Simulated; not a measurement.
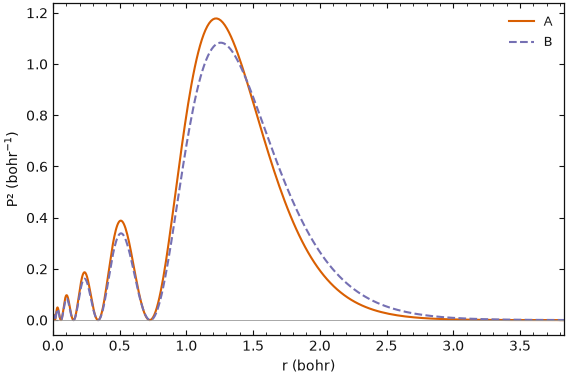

Two charge states of americium were computed: Am³⁺ in [Rn] 5f6; Am⁷⁺ in [Xe] 4f14 5d10 5f3 6s2 6p5. Computed with the in-house radial solver: scalar-relativistic Kohn-Sham, BLYP, spin-unpolarised, spherical densities, point nucleus.

The plot shows P² of the 6s orbital in both runs (large components where relativistic).

Which curve belongs to which run?

Answer. A is Am⁷⁺ in [Xe] 4f14 5d10 5f3 6s2 6p5 (⟨r⟩ = 1.29 bohr, eigenvalue −139.1 eV); B is Am³⁺ in [Rn] 5f6 (⟨r⟩ = 1.37 bohr, eigenvalue −77.6 eV). Fewer electrons screen less, so the orbital shrinks.

Of two timed runs behind this, the shorter needed 0.18 s of wall time and the longer 0.21 s, on one thread (processor not recorded).
